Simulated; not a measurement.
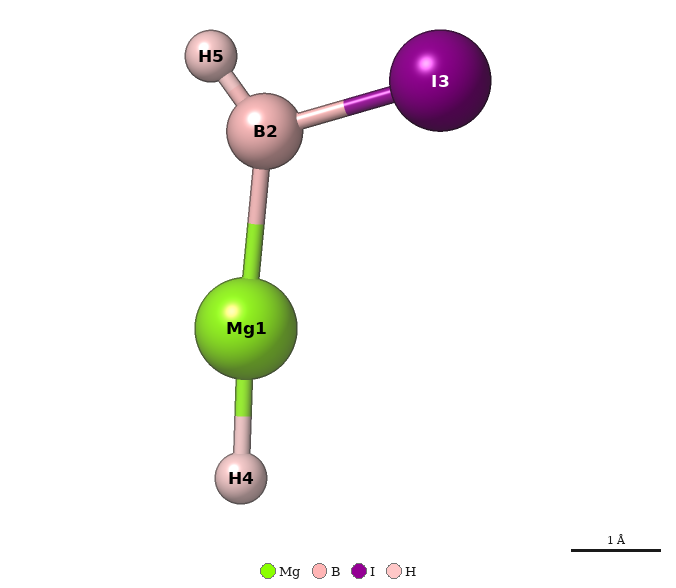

Figure made from data computed with an electronic-structure code.

Orthographic view. Depth is shown by fading: the farther an atom, the more it takes the colour of the background. Geometry: relaxed with PBE0-D4/def2-TZVP with one coordinate held away from its value at the minimum.

Give the geometry as a Z-matrix, atoms in numerical order, with these reference atoms: 2 to 1; 3 to 2, 1; 4 to 1, 3, 2; 5 to 2, 3, 1.

```
Mg 
B    1   2.262
I    2   2.150   1   112.4
H    1   1.707   3   143.6   2   180.0
H    2   1.053   3   110.0   1   180.0
```

Timing: the run behind this (5 atoms in its input) took 27 s (wall time) on 2 threads (processor not recorded). The program was a development build.
